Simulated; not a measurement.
# Honeycomb GeSe monolayer: how its atoms lie

Honeycomb GeSe monolayer; a = 3.620 Å in the plane. This is the relaxed structure, by r²SCAN with D4 dispersion.

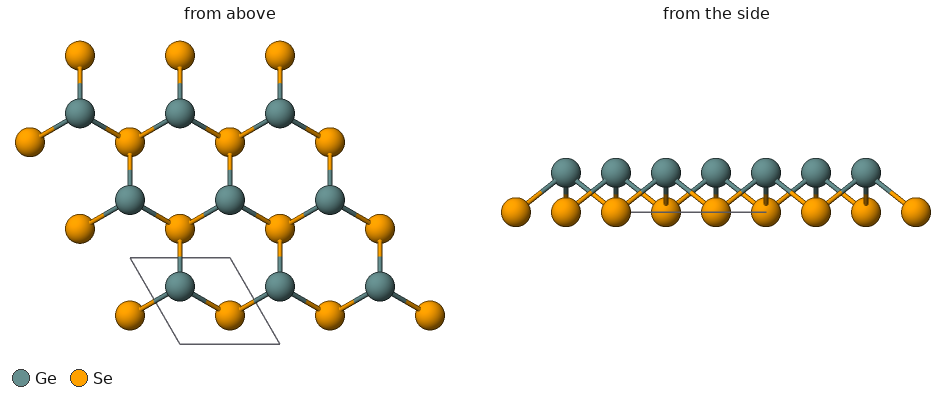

From bottom to top the planes hold Se, Ge, and the layer measures 1.43 Å from the lowest to the highest nuclei. Around each Ge lie three Se, 2.53 Å away.

The run (cell relaxation, r2SCAN-D4, GeSe, 2 atoms, k-mesh 12×12×1, cutoff 500 eV) took 55 s on 4 threads of Arm Neoverse V1, shared host.
